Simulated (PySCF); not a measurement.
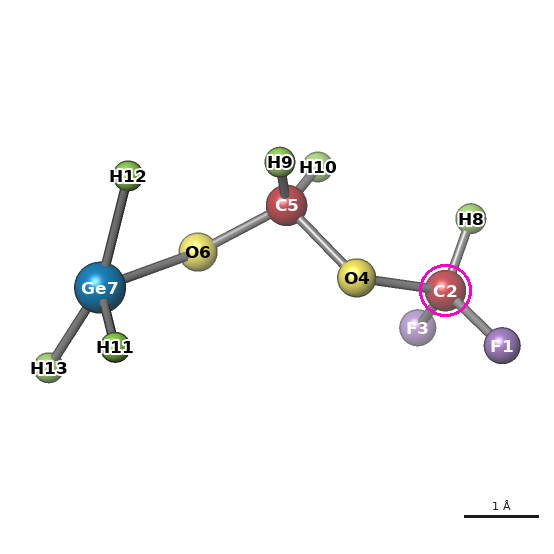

Orthographic view. Depth is shown by fading: the farther an atom, the more it takes the colour of the background. Geometry: a frame of a GFN2-xTB molecular-dynamics simulation, not a minimum.

Q: Name the neighbours of the circled atom.

A: The circled atom is C2; it is bonded to F1, F3, O4, H8.

Q: Which atom is nearest the viewer?

A: H11, 1.9 Å in front of the mean position.

Q: What is the shortest path along bonds from the circled atom to H11?

A: C2–O4–C5–O6–Ge7–H11, 5 bonds; through space the two are 5.16 Å apart.

Q: Of O6 and Ge7, which is nearer the viewer?

A: Ge7; the bond to O6 points away from the viewer, so it looks shorter than its 1.93 Å.

Cost: the PBE0/pcSseg-1 NMR shielding run behind this (13 atoms in its input) took 53 s of wall time on one thread (processor not recorded).
